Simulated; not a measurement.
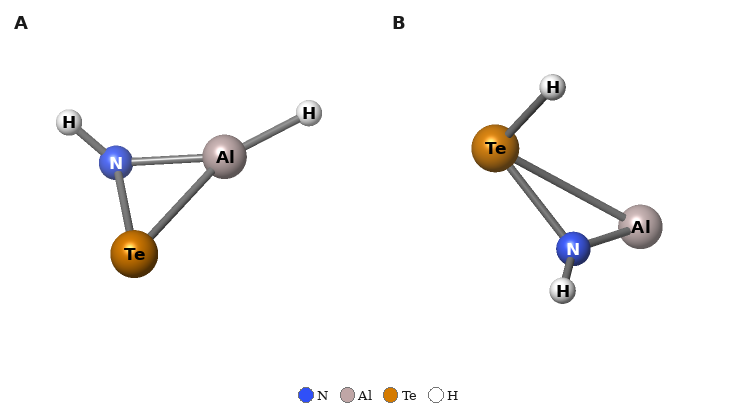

2 stationary structures of one formula. Geometries: PBE0-D4/def2-TZVP. Electronic energies: RHF-CCSD(T) (frozen core)/def2-TZVPP, without zero-point energy. No frequency run is at hand to confirm each as a minimum.

### Which structure is the most stable?

B is lowest (C1); A lies 0.055 eV above it (C1).

Give E(B) − E(A) in eV at these levels too: PBE0-D4/def2-TZVPP; B3LYP-D4/def2-TZVPP; r2SCAN-D4/def2-TZVPP; RHF-CCSD(T) (frozen core)/def2-TZVPP; PBE0-D4/def2-TZVP; PBE-D4/def2-TZVPP; ωB97M-V/def2-TZVPP.

| level | E(B) − E(A) (eV) |
| --- | --- |
| PBE0-D4/def2-TZVPP | −0.035 |
| B3LYP-D4/def2-TZVPP | −0.099 |
| r2SCAN-D4/def2-TZVPP | +0.119 |
| RHF-CCSD(T) (frozen core)/def2-TZVPP | −0.055 |
| PBE0-D4/def2-TZVP | −0.032 |
| PBE-D4/def2-TZVPP | −0.053 |
| ωB97M-V/def2-TZVPP | −0.127 |

Run times: 14 timed runs behind this (inputs of 5 atoms) took 1.5 to 35 s of wall time each (median 3.2 s), on 2 threads of Arm Neoverse V1. The hosts were shared, so the times are rough. The program was a development build.
